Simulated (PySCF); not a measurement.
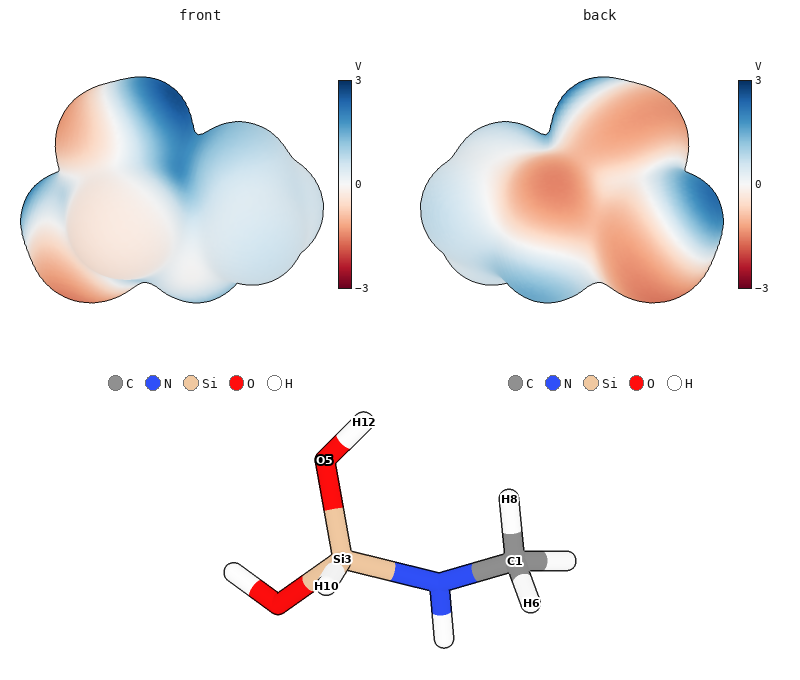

CH7NO2Si (SMILES CN[SiH](O)O). The molecular electrostatic potential painted on the density surface at 0.002 e/bohr³, seen from the front and from behind; the colour scale runs from red (negative) to blue (positive). The bare structure is drawn below in the same view.

Geometry: GFN2-xTB.

The calculation used PySCF 2.14.0, PBE0/pcSseg-1, SCF density, gas phase, non-relativistic.

| atom | x (Å) | y (Å) | z (Å) |
| --- | --- | --- | --- |
| C | 1.7430 | 0.0619 | 0.3470 |
| N | 0.5395 | 0.6178 | -0.2218 |
| Si | -0.9309 | -0.2599 | -0.3862 |
| O | -1.9276 | 0.7122 | -1.2162 |
| O | -1.6180 | -0.5241 | 1.0700 |
| H | 2.3024 | -0.5606 | -0.3619 |
| H | 2.3990 | 0.8639 | 0.6916 |
| H | 1.4795 | -0.5580 | 1.2026 |
| H | 0.7485 | 1.2553 | -0.9747 |
| H | -0.8224 | -1.5401 | -1.0881 |
| H | -2.8020 | 0.8426 | -0.8624 |
| H | -1.1098 | -0.9117 | 1.7740 |

**Where is the surface potential most negative and most positive?**

The most negative region (about −1.5 V) lies over O4, the most positive (about +2.5 V) over H12. O4 is a likely acceptor of a hydrogen bond.

Cost: the PBE0/pcSseg-1 NMR shielding run behind this (12 atoms in its input) needed 22 s of wall time on one thread of Arm Neoverse N1, with a peak memory of 0.6 GiB. The host was shared with other jobs, which can slow a run.
